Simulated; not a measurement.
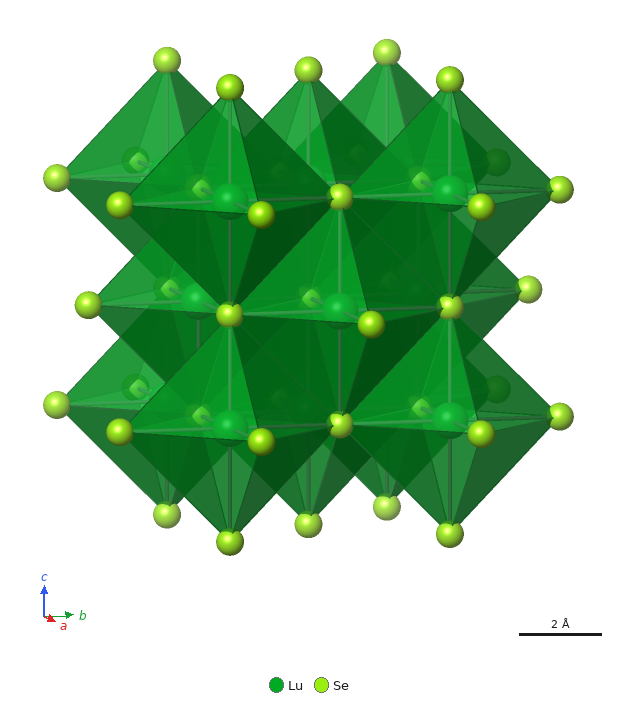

The input geometry (polyhedral view of the cell 4 times as large as that of the calculation, set on its symmetry axes, seen slightly off an axis; polyhedra are completed across the faces of the cell).

## Run report: LuSe, single-point calculation

LuSe (Fm-3m, 2 atoms in the cell), computed with DFT, PBE, norm-conserving pseudopotentials, the program's default files, scalar-relativistic, no spin polarisation.

It belongs to a series of runs on one base structure; here: reactant 1, norm-conserving files.

The input
```yaml
crystal:
  lattice:
    - [0.0, 2.8201906827, 2.8201906827]
    - [2.8201906827, 0.0, 2.8201906827]
    - [2.8201906827, 2.8201906827, 0.0]
  atoms:
    - { symbol: Lu, position: [0.0, 0.0, 0.0] }
    - { symbol: Se, position: [0.5, 0.5, 0.5] }
kpoints:
  mp_grid: { grid: [9, 9, 9] }
scf:
  occupations: { method: fermi_dirac, width: 0.02 }
hamiltonian:
  xc: pbe
  pseudopotentials: { kind: nc }
output:
  forces: true
  stress: true
  eigenvalues: true
```

Machine: 2 threads of Intel Xeon (Granite Rapids), 96 GiB of memory available, shared host.

Launch command:
```bash
dft run input.yaml --threads 2 --pin off --max-ram 5120MiB --backend cpu --events-out ev --progress --plain --runs-dir out
```

What the program printed
```
Engine: dft, x86_64-unknown-linux-gnu
Pseudopotentials: kind: nc
Pseudopotential: Lu, nc, valence charge 25, recommended cutoff 1360.569312 eV (normal), Lu.nc.paw (PseudoDojo's, or run here from an input of PseudoDojo's: the run reads no file of this project's for it)
Pseudopotential: Se, nc, valence charge 16, recommended cutoff 1170.089609 eV (normal), Se.nc.paw
Functional definition: PBE
  parameter kappa = 0.804
  parameter beta = 0.06672455060314922
  exchange = pbe_x(kappa = kappa, mu = beta*pi^2/3)
  correlation = pbe_c(beta = beta)
Crystal: 2 atoms, lattice volume = 44.861 Å³
Basis set: ecut = 1360.569312 eV, 5029 PW (Γ), exchange–correlation on 96×96×96 points (8 copies of the dense FFT grid, shifted against one another)
Bands: 25, of which v1, the nominal top of the filled ones, is band 21 counted from 1 (20 counted from 0)
Symmetry: 48 space group operations
Space group: Fm-3m (ITA 225), of the structure as read, at distance tolerance 3.6e-5 Å
k-points: 35 of 729
Non-local potential: Lu, projectors of the file, l = 0: 2, l = 1: 2, l = 2: 2, l = 3: 2
Non-local potential: Se, projectors of the file, l = 0: 2, l = 1: 2, l = 2: 2
Initial density: superposition of atomic densities (chi_scale 0.1, normalization cell, long waves kept (reshape's long-wave potential 0.00 eV rms))
Initial wavefunctions: pseudopotential atomic-orbital guess
Functional: x = pbe(κ = 0.804, μ = 0.2195149727645171), c = pbe(β = 0.06672455060314922)
SCF iter   1: F=—  HF=-10012.406472 eV  |F-HF|=—  |Δ(HF+E_count)|=         —  Δρ=1.15e-1  dr2=8.57e0  ethr=3.10e-3  ⟨swp⟩=6.4  Hψ=3995  notcnv=0
preconditioner: auto → none  [insulator: Δε(μ)=0.205 eV  Ē_g=10.146 eV  σ=0.020 eV  W_gap=0.97  n_scr=14 (ndim 8)  ℏωp=26.6 eV  f_vac=0.000  D(μ)=0.21/eV (n_scr^D=0)  ε∞_Penn≈7.9]
SCF iter   2: F=—  HF=-10009.683962 eV  |F-HF|=—  |Δ(HF+E_count)|=    2.72e0  Δρ=4.63e-2  dr2=1.06e0  ethr=3.10e-3  ⟨swp⟩=5.0  Hψ=2583  notcnv=0  defer=9
SCF iter   3: F=—  HF=-10009.330191 eV  |F-HF|=—  |Δ(HF+E_count)|=   3.54e-1  Δρ=1.31e-2  dr2=3.90e-2  ethr=2.58e-3  ⟨swp⟩=4.4  Hψ=2165  notcnv=0  defer=8
SCF iter   4: F=—  HF=-10009.323855 eV  |F-HF|=—  |Δ(HF+E_count)|=   6.34e-3  Δρ=4.69e-3  dr2=4.73e-3  ethr=9.52e-5  ⟨swp⟩=4.0  Hψ=2063  notcnv=0  defer=7
SCF iter   5: F=—  HF=-10009.322115 eV  |F-HF|=—  |Δ(HF+E_count)|=   1.74e-3  Δρ=1.14e-3  dr2=3.13e-4  ethr=1.15e-5  ⟨swp⟩=2.0  Hψ=1683  notcnv=0  defer=7
SCF iter   6: F=—  HF=-10009.322034 eV  |F-HF|=—  |Δ(HF+E_count)|=   8.16e-5  Δρ=2.16e-4  dr2=4.17e-5  ethr=7.62e-7  ⟨swp⟩=2.8  Hψ=1364  notcnv=0  defer=7
SCF iter   7: F=—  HF=-10009.321770 eV  |F-HF|=—  |Δ(HF+E_count)|=   2.63e-4  Δρ=7.10e-5  dr2=4.51e-6  ethr=1.02e-7  ⟨swp⟩=2.1  Hψ=1221  notcnv=0  defer=7
SCF iter   8: F=—  HF=-10009.321769 eV  |F-HF|=—  |Δ(HF+E_count)|=   1.43e-6  Δρ=1.18e-5  dr2=1.03e-7  ethr=1.10e-8  ⟨swp⟩=2.3  Hψ=1266  notcnv=0  defer=7
SCF iter   9: F=-10009.321769 eV  HF=-10009.321769 eV  |F-HF|=2.60e-10  |Δ(HF+E_count)|=   2.60e-8  Δρ=1.12e-6  dr2=4.56e-10  ethr=2.44e-10  ⟨swp⟩=8.3  Hψ=4490  notcnv=0
SCF 1 converged in 9 iterations: F = -10009.321769 eV  dr2 = 4.56e-10
SCF converged after 9 iterations
Free energy (F): -10009.321769 eV
Harris-Foulkes:  -10009.321769 eV  (|F-HF|=2.60e-10)
Internal energy: -10009.319213 eV  (E = F + TS)
E sigma→0 (E₀):  -10009.320491 eV
Entropy (-TS):   -0.002556 eV (-1.278 meV/atom)
Fermi energy:    16.638860 eV
--- Per-component energies (eV) ---
  E_band       = -246.826384
  E_kinetic    = 6322.079277
  E_local      = -8761.704521  (includes V_loc(G=0)·N_el)
  E_nonlocal   = -2726.903003
  E_hartree    = 3097.550423
  E_xc         = -1671.494355
  E_vxc        = -1275.398521  (∫ρ·V_xc dr)
  E_ewald      = -6268.847033
  E_smearing   = -0.002556  (= −TS)
  E_closure    = 0.000000  (closes the sum)
  Σ components = -10009.321769   (vs F -10009.321769, Δ=0.00e0)
--- Forces (eV/Å), atoms counted from 1 ---
  atom   1  Lu    -0.00000000    -0.00000000    -0.00000000
  atom   2  Se     0.00000000    -0.00000000     0.00000000
  max |Σ_I F_I| component: 1.14e-27 eV/Å
--- Stress (GPa, compression-positive) ---
       -0.116524      -0.000000      -0.000000
       -0.000000      -0.116524      -0.000000
        0.000000      -0.000000      -0.116524
  P = ⅓ Tr σ = -0.1165 GPa (-1.165 kbar)
--- Band table (eV; the first three rows and the last of 35) ---
  k-point 0: bands = ["-40.9601", "-32.8423", "-32.8423", "-32.8239", "-32.8239", "-32.8239", "-11.5895", "-11.5895", "-11.5895", "0.8331", "10.3405", "10.3405", "10.3405", "10.4540", "10.4964", "10.4964", "10.4964", "13.5718", "13.5718", "13.5718", "16.4140", "16.4140", "16.4140", "16.6214", "17.2811"]
  k-point 1: bands = ["-40.9597", "-32.8423", "-32.8423", "-32.8239", "-32.8239", "-32.8239", "-11.6091", "-11.5909", "-11.5909", "0.9516", "10.3183", "10.3489", "10.3489", "10.4565", "10.4920", "10.4920", "10.4966", "12.6581", "13.1811", "13.1811", "16.4676", "16.6633", "16.6633", "17.6280", "17.8620"]
  k-point 2: bands = ["-40.9585", "-32.8423", "-32.8423", "-32.8239", "-32.8238", "-32.8238", "-11.6579", "-11.5945", "-11.5945", "1.2699", "10.2014", "10.3752", "10.3752", "10.4628", "10.4812", "10.4812", "10.4971", "11.2948", "12.4741", "12.4741", "16.6210", "17.2719", "17.2719", "19.2270", "19.2270"]
  k-point 34: bands = ["-40.9551", "-32.8423", "-32.8419", "-32.8238", "-32.8237", "-32.8235", "-11.6902", "-11.6703", "-11.6397", "1.8661", "10.2522", "10.3956", "10.4204", "10.4700", "10.4707", "10.4836", "10.4889", "10.7173", "11.2324", "11.3532", "17.1056", "17.8841", "18.5092", "20.0451", "20.1752"]
```

Summary

- outcome: converged
- space group (tolerance 0.01 Å): Fm-3m (225)
- electrons treated: 41
- free energy: −10009.3218 eV
- Fermi energy: 16.639 eV
- pressure: −0.12 GPa
- largest force (length of the vector): under 0.001 eV/Å
- wall time: 2.8 s (CPU time 5.3 s)
- peak memory: 0.53 GiB
